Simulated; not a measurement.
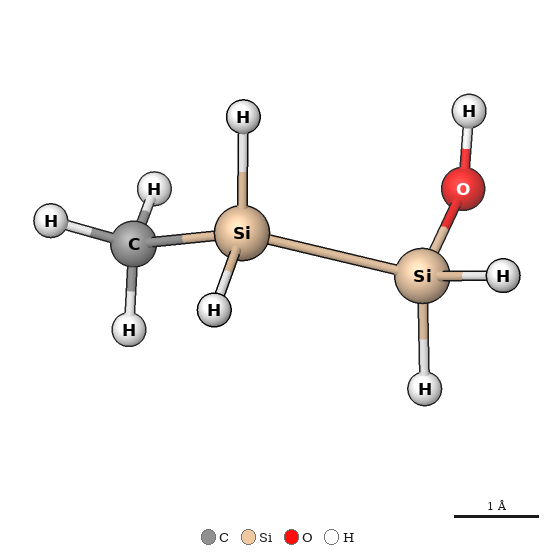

Starting geometry of the run.

The calculation was set up as follows.

```yaml
crystal:
  periodic: [false, false, false]
  atoms:
    - {symbol: C, position_ang: [-0.523696, 1.795241, 0.338077]}
    - {symbol: Si, position_ang: [-0.297570, 0.383219, -0.878053]}
    - {symbol: Si, position_ang: [0.930308, -1.388858, 0.049766]}
    - {symbol: O, position_ang: [0.172757, -2.044846, 1.371249]}
    - {symbol: H, position_ang: [0.442889, 2.216006, 0.623538]}
    - {symbol: H, position_ang: [-1.019760, 1.445030, 1.245936]}
    - {symbol: H, position_ang: [-1.129146, 2.593311, -0.096814]}
    - {symbol: H, position_ang: [0.399154, 0.859903, -2.108384]}
    - {symbol: H, position_ang: [-1.631786, -0.137900, -1.302542]}
    - {symbol: H, position_ang: [1.180159, -2.427192, -0.994520]}
    - {symbol: H, position_ang: [2.244696, -0.915463, 0.556809]}
    - {symbol: H, position_ang: [-0.691106, -2.433749, 1.228939]}
basis:
  gaussian: {orbitals: "6-31G*"}
hamiltonian: {xc: {name: PBE}, dispersion: d3bj}
md: {timestep: 2 fs, n_steps: 20, ensemble: nvt_nose_hoover, temperature: 1500, initial_velocities: maxwell_boltzmann, seed: 213}
```

It was started with:

```sh
dft run in.yaml --threads 4 --pin off --events-out ev --progress --plain --max-ram 10444MiB
```

What the program printed (its end):

```
mean field -18956.59583988 eV, -696.6420478735 hartree, gradient 1.1e-5 eV, S^2 0.000000; 1 other end points of the search recorded, 0 dependent functions left out
the calculation of the forces begins
reference -18956.59587745 eV, -696.6420492541 hartree; 25, 25 occupied and 59, 59 virtual orbitals, 1074 factors
md step    20: t =    40.00 fs  T =  1039.2 K  F+E_penalty+E_count = -18956.83771475 eV  E_kin = 1.343307 eV  conserved = -18955.56709779 eV  (27 SCF iters, 5 dispersion substeps)
Total energy: -18956.83775232 eV, -696.6509379916 hartree
Atom 0 at    -0.485121     1.812264     0.281730 Å, force     1.118258     0.346161     1.780202 eV/Å
Atom 1 at    -0.351578     0.386121    -0.839502 Å, force     0.291755    -1.272278    -1.000642 eV/Å
Atom 2 at     0.989479    -1.396497     0.091148 Å, force     1.296883     0.694559    -2.195135 eV/Å
Atom 3 at     0.108119    -2.042840     1.267841 Å, force    -1.446453    -0.887789     2.143582 eV/Å
Atom 4 at     0.483486     2.249646     0.586962 Å, force     0.335207    -0.699870     0.452970 eV/Å
Atom 5 at    -1.105227     1.669200     1.193449 Å, force    -0.067141     0.471419    -0.598645 eV/Å
Atom 6 at    -0.697460     2.578692    -0.417372 Å, force    -1.712847     1.372534    -0.583011 eV/Å
Atom 7 at    -0.030233     1.083182    -2.167014 Å, force     0.251030    -0.561918     0.190972 eV/Å
Atom 8 at    -1.737625    -0.181425    -1.062230 Å, force     0.107652    -0.050700     0.036924 eV/Å
Atom 9 at     1.403413    -2.521893    -0.901844 Å, force    -0.068842     0.624611     0.285869 eV/Å
Atom 10 at     2.210215    -0.868255     0.813235 Å, force    -0.006370     0.071985    -0.340881 eV/Å
Atom 11 at    -0.309025    -2.911908     1.193393 Å, force    -0.099132    -0.108714    -0.172205 eV/Å
Dipole moment:    -0.065443    -0.129927     0.033022 e Å
```

The run converged.

Time and hardware: the calculation behind this (12 atoms in its input) needed 20 s (wall time) on 4 threads of Arm Neoverse V1. The host was shared with other jobs. The program was a development build.
